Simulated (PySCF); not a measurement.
# C2H4NO: saddle-point search (part 5 of 5)

Continued. System: C2H4NO, multiplicity 2. Method: XLYP/STO-6G, UKS, dispersion D3(BJ), sfX2C (PySCF 2.14.0). 

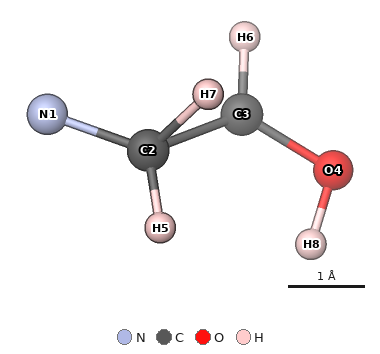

**Figure 1.** The geometry at step 25 of the log (ball-and-stick view, seen at a tilt; atoms are numbered from 1 in the order of the input).

### Trajectory as extended XYZ, continued
```
8
Properties=species:S:1:pos:R:3:forces:R:3 step=19 energy=-5655.72412
N     0.3933    1.8621   -1.3015   -0.0053  -0.0194  -0.0209
C    -0.2479    0.8587   -0.5233    0.0210   0.0267   0.0064
C     0.4417   -0.2845    0.2695    0.0077  -0.1090  -0.3224
O    -0.2108   -1.4906    0.6255    0.2558  -0.1767  -0.0470
H    -1.3229    0.6414   -0.7358   -0.0033  -0.0014   0.0040
H     1.5264   -0.2126    0.4778   -0.0572   0.1059   0.2706
H    -0.2185    1.0748    0.7120    0.0005   0.0165   0.0070
H    -0.7463   -1.7416   -0.2372   -0.2204   0.1582   0.1025
8
Properties=species:S:1:pos:R:3:forces:R:3 step=20 energy=-5655.76087
N     0.3858    1.8763   -1.2922   -0.0045  -0.0187  -0.0161
C    -0.2440    0.8570   -0.5283    0.0140   0.0236  -0.0013
C     0.4540   -0.2904    0.2495    0.0258  -0.0976  -0.2620
O    -0.1817   -1.5032    0.6111    0.1991  -0.1457  -0.0645
H    -1.3155    0.6282   -0.7483   -0.0042   0.0000   0.0077
H     1.5292   -0.2049    0.4941   -0.0538   0.0932   0.2281
H    -0.2220    1.0536    0.7135    0.0001   0.0159   0.0074
H    -0.7931   -1.7096   -0.2109   -0.1774   0.1293   0.1020
8
Properties=species:S:1:pos:R:3:forces:R:3 step=21 energy=-5655.79048
N     0.3789    1.8905   -1.2814   -0.0029  -0.0123  -0.0142
C    -0.2402    0.8557   -0.5331    0.0103   0.0114   0.0009
C     0.4664   -0.2969    0.2288    0.0345  -0.0775  -0.1985
O    -0.1547   -1.5159    0.5944    0.1394  -0.1114  -0.0678
H    -1.3083    0.6162   -0.7600   -0.0050   0.0015   0.0099
H     1.5306   -0.1982    0.5105   -0.0449   0.0754   0.1774
H    -0.2248    1.0311    0.7154   -0.0010   0.0158   0.0050
H    -0.8370   -1.6772   -0.1794   -0.1308   0.0961   0.0891
8
Properties=species:S:1:pos:R:3:forces:R:3 step=22 energy=-5655.81165
N     0.3721    1.9046   -1.2690    0.0018  -0.0061  -0.0115
C    -0.2355    0.8537   -0.5377   -0.0039   0.0051  -0.0003
C     0.4790   -0.3050    0.2072    0.0407  -0.0560  -0.1196
O    -0.1300   -1.5297    0.5744    0.0787  -0.0702  -0.0586
H    -1.3006    0.6050   -0.7707   -0.0042   0.0011   0.0097
H     1.5307   -0.1939    0.5275   -0.0297   0.0535   0.1172
H    -0.2261    1.0059    0.7177    0.0007   0.0134   0.0022
H    -0.8774   -1.6452   -0.1448   -0.0842   0.0577   0.0630
8
Properties=species:S:1:pos:R:3:forces:R:3 step=23 energy=-5655.82320
N     0.3697    1.9127   -1.2523    0.0033   0.0086  -0.0101
C    -0.2307    0.8488   -0.5385    0.0010  -0.0241   0.0112
C     0.4900   -0.3180    0.1896    0.0193  -0.0082  -0.0463
O    -0.1119   -1.5475    0.5534    0.0240  -0.0342  -0.0269
H    -1.2935    0.5936   -0.7770   -0.0044   0.0026   0.0079
H     1.5273   -0.1956    0.5499   -0.0067   0.0206   0.0488
H    -0.2266    0.9761    0.7241   -0.0001   0.0137  -0.0047
H    -0.9180   -1.6151   -0.1054   -0.0360   0.0187   0.0222
8
Properties=species:S:1:pos:R:3:forces:R:3 step=24 energy=-5655.82480
N     0.3727    1.9176   -1.2462    0.0084   0.0020  -0.0045
C    -0.2248    0.8481   -0.5403   -0.0188  -0.0048  -0.0049
C     0.4937   -0.3226    0.1828    0.0141  -0.0041   0.0076
O    -0.1101   -1.5534    0.5417    0.0089  -0.0039  -0.0189
H    -1.2878    0.5937   -0.7803   -0.0008  -0.0016   0.0029
H     1.5243   -0.1988    0.5622   -0.0031   0.0057   0.0130
H    -0.2246    0.9659    0.7253    0.0071   0.0022   0.0010
H    -0.9357   -1.5992   -0.0945   -0.0155   0.0019   0.0054
8
Properties=species:S:1:pos:R:3:forces:R:3 step=25 energy=-5655.82495
N     0.3821    1.9161   -1.2429    0.0000   0.0101  -0.0037
C    -0.2230    0.8495   -0.5395    0.0179  -0.0338   0.0030
C     0.4921   -0.3255    0.1824   -0.0193   0.0269  -0.0036
O    -0.1156   -1.5567    0.5333    0.0078  -0.0053  -0.0053
H    -1.2861    0.5981   -0.7818   -0.0030   0.0025   0.0046
H     1.5208   -0.2033    0.5676   -0.0032  -0.0068   0.0047
H    -0.2239    0.9634    0.7271    0.0019   0.0007   0.0005
H    -0.9458   -1.5925   -0.0976   -0.0021   0.0029   0.0014
8
Properties=species:S:1:pos:R:3:forces:R:3 step=26 energy=-5655.82465
N     0.4073    1.9171   -1.2265    0.0154  -0.0265   0.0122
C    -0.2096    0.8475   -0.5374   -0.0689   0.0788  -0.0530
C     0.4779   -0.3399    0.1821    0.0414  -0.0564   0.0854
O    -0.1481   -1.5691    0.5115   -0.0099   0.0381  -0.0283
H    -1.2760    0.6161   -0.7869    0.0075  -0.0144  -0.0064
H     1.5018   -0.2397    0.5862    0.0005   0.0134  -0.0226
H    -0.2245    0.9534    0.7308    0.0185  -0.0201   0.0138
H    -0.9786   -1.5785   -0.1201   -0.0052  -0.0159  -0.0001
8
Properties=species:S:1:pos:R:3:forces:R:3 step=27 energy=-5655.82496
N     0.3890    1.9148   -1.2362    0.0086  -0.0100   0.0048
C    -0.2173    0.8458   -0.5371   -0.0310   0.0281  -0.0286
C     0.4883   -0.3321    0.1844    0.0167  -0.0204   0.0444
O    -0.1245   -1.5633    0.5282   -0.0014   0.0168  -0.0191
H    -1.2818    0.6009   -0.7809    0.0027  -0.0058  -0.0006
H     1.5153   -0.2177    0.5769   -0.0014   0.0050  -0.0084
H    -0.2233    0.9580    0.7301    0.0104  -0.0100   0.0073
H    -0.9554   -1.5899   -0.1024   -0.0047  -0.0066   0.0015
8
Properties=species:S:1:pos:R:3:forces:R:3 step=28 energy=-5655.82502
N     0.3915    1.9130   -1.2355    0.0024  -0.0013  -0.0009
C    -0.2185    0.8460   -0.5364   -0.0013   0.0019  -0.0001
C     0.4882   -0.3327    0.1852   -0.0056   0.0029   0.0127
O    -0.1246   -1.5639    0.5275   -0.0007  -0.0001  -0.0069
H    -1.2828    0.6012   -0.7806    0.0014  -0.0035  -0.0006
H     1.5155   -0.2174    0.5763   -0.0012  -0.0007  -0.0041
H    -0.2238    0.9583    0.7305    0.0035  -0.0023   0.0006
H    -0.9560   -1.5907   -0.1025    0.0012   0.0001   0.0007
8
Properties=species:S:1:pos:R:3:forces:R:3 step=29 energy=-5655.82504
N     0.3940    1.9109   -1.2353    0.0014   0.0009   0.0010
C    -0.2181    0.8457   -0.5349    0.0021  -0.0059  -0.0023
C     0.4869   -0.3333    0.1874   -0.0057   0.0038   0.0098
O    -0.1266   -1.5651    0.5268    0.0014   0.0036  -0.0069
H    -1.2825    0.6015   -0.7794   -0.0004  -0.0003  -0.0001
H     1.5145   -0.2193    0.5778   -0.0002  -0.0020  -0.0023
H    -0.2239    0.9588    0.7318    0.0017  -0.0013   0.0006
H    -0.9575   -1.5899   -0.1040   -0.0006  -0.0017   0.0014
8
Properties=species:S:1:pos:R:3:forces:R:3 step=30 energy=-5655.82506
N     0.3973    1.9084   -1.2345    0.0028  -0.0004   0.0012
C    -0.2172    0.8446   -0.5335   -0.0005  -0.0019  -0.0036
C     0.4851   -0.3346    0.1905   -0.0030   0.0078   0.0037
O    -0.1292   -1.5668    0.5262    0.0010  -0.0035   0.0004
H    -1.2818    0.6023   -0.7785    0.0003  -0.0011   0.0006
H     1.5133   -0.2228    0.5799   -0.0008  -0.0018  -0.0020
H    -0.2241    0.9595    0.7329    0.0005  -0.0035   0.0021
H    -0.9604   -1.5897   -0.1041   -0.0008   0.0016  -0.0011
8
Properties=species:S:1:pos:R:3:forces:R:3 step=31 energy=-5655.82506
N     0.3995    1.9066   -1.2347    0.0007   0.0006   0.0018
C    -0.2170    0.8443   -0.5328    0.0022  -0.0004  -0.0026
C     0.4842   -0.3348    0.1919   -0.0017  -0.0016   0.0051
O    -0.1301   -1.5675    0.5259   -0.0011   0.0000  -0.0027
H    -1.2817    0.6026   -0.7782   -0.0003  -0.0004   0.0006
H     1.5128   -0.2243    0.5804    0.0005   0.0010  -0.0012
H    -0.2246    0.9602    0.7334    0.0000  -0.0011  -0.0003
H    -0.9617   -1.5886   -0.1039   -0.0008  -0.0009   0.0007
```

The run was set up as follows.

### Input (input.py)
```python
from pyscf import gto, dft
from pyscf.geomopt.geometric_solver import kernel as optimise

mol = gto.Mole()
mol.atom = '''
N        0.412960       1.589260      -1.278430
C       -0.249190       0.860310      -0.568660
C        0.301940      -0.137490       0.470090
O       -0.426640      -1.323430       0.517770
H       -1.346310       0.827980      -0.581460
H        1.364360      -0.304310       0.260930
H       -0.197840       1.048978       0.730139
H       -0.249680      -1.850660      -0.269920
'''
mol.charge = 0
mol.verbose = 3
mol.spin = 1
mol.max_memory = 1860
mol.basis = 'sto-6g'
mol.build()

mf = dft.UKS(mol, xc='xlyp')
mf = mf.sfx2c1e()
mf.max_cycle = 100
mf.disp = 'd3bj'
converged, mol_eq = optimise(mf, maxsteps=60, transition=True, hessian=True)
print('converged:', converged)
print(mol_eq.tostring())

mf.reset(mol_eq)
mol = mol_eq
mf.kernel()
if not mf.converged:
    mf = mf.newton().run(mf.mo_coeff, mf.mo_occ)
e_final = mf.e_tot
print('E(%s) = %.9f' % ('XLYP', e_final))
```

Run as:
```bash
OMP_NUM_THREADS=1 python input.py
```

### Summary

| quantity | value |
| --- | --- |
| outcome | converged |
| total energy | −207.847737 hartree |
| dispersion energy | −0.011664 hartree |
| basis functions | 24 |
| ⟨S²⟩ | 0.981 |
| dipole moment | 3.03 D |
| hardware | 1 thread of Arm Neoverse V2, 24 GiB of memory available, shared host |
| wall time | 5.7 min |
| peak memory | 0.56 GiB |

### Notes

Also noted for this run: spin contamination. ⟨S²⟩ is 0.98 against 0.75 for a pure state: the solution is spin-contaminated.
